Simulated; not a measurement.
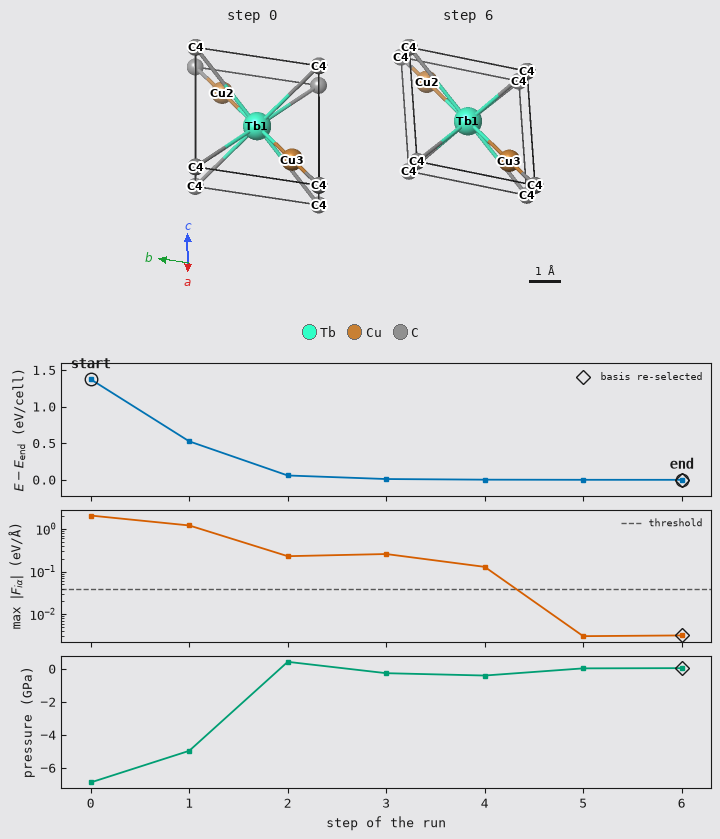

First and last geometry of a relaxation of a crystal of TbCu₂C (a generated structure, set up in R-3m) (coarse preliminary run), with the history of the run. The picture is a ball-and-stick view of the cell of the calculation, seen from a free direction.

Computed with DFT PBE, scalar-relativistic, plane waves, PAW; 4f electrons in the core of a trivalent norm-conserving potential.

Input file:
```yaml
crystal:
  lattice:
    - [2.6645114, 1.53835637, 2.9815888]
    - [-2.6645114, 1.53835637, 2.9815888]
    - [0.0, -3.07671274, 2.9815888]
  atoms:
    - { symbol: Tb, position: [0.5, 0.5, 0.5] }
    - { symbol: Cu, position: [0.78245284, 0.78245284, 0.78245284] }
    - { symbol: Cu, position: [0.21754716, 0.21754716, 0.21754716] }
    - { symbol: C, position: [0.0, 0.0, 0.0] }
basis:
  ecutwfc: 690
kpoints:
  mp_grid: { grid: [6, 6, 6] }
hamiltonian:
  xc: pbe
  pseudopotentials:
    kind: paw
    paw: { Tb: "pseudopotentials/pbe/nc/lanthanide_3plus/Tb.nc.paw" }
scf:
  occupations: { method: gaussian, width: 0.1 }
  lower_state_search: "off"
output:
  forces: true
  stress: true
  eigenvalues: true
relax:
  adjacent_minimum: "off"
  f_tol: 0.04
  max_steps: 70
  cell: { stress_tol: 0.4 }
```

Launched with:
```bash
dft run input.yaml --threads 1 --pin off --max-ram 2560MiB --backend cpu --events-out ev --progress --plain --runs-dir out
```

Q: Did the run converge, and what did it change?

A: It converged. The largest moves relative to the cell, 0.25 Å, are those of Cu2 and Cu3. Cu3 goes along [−1 −1 −1]. Tb and C stay in place. Cell: a = b = c 4.284 → 4.237 Å (−1.1 %), α 76.9° → 68.2°, β 76.9° → 68.2°, γ 76.9° → 68.2°. Volume −13.9 %. Among the contacts that change: Tb1–Cu2 2.526 → 2.982 Å, Tb1–Cu2 (another image) 3.110 → 2.756 Å, Tb1–C4 3.419 → 3.184 Å, Cu2–C4 1.946 → 1.860 Å. Bond angles that change, for instance: Tb1–Cu3–C4 81.6° → 84.9°, Tb1–Cu3–Tb1 98.4° → 95.1°. The space group stays R-3m (No. 166). The energy falls by 1.375 eV per cell of the calculation in 5 accepted moves (6 points after the start). The largest force component goes from 2.1 to 0.0032 eV/Å. Pressure: −6.88 GPa at the start and 0.05 GPa at the end. The SCF was repeated once at an unchanged geometry on a basis and grid sized afresh for the cell, which shifted the energy by 0.3 meV per cell of the calculation at most. The run took 120 s on 1 thread of Intel(R) Xeon(R) Processor @ 2.50GHz (Skylake/Cascade Lake), with other jobs on the host, peak memory 0.47 GiB.
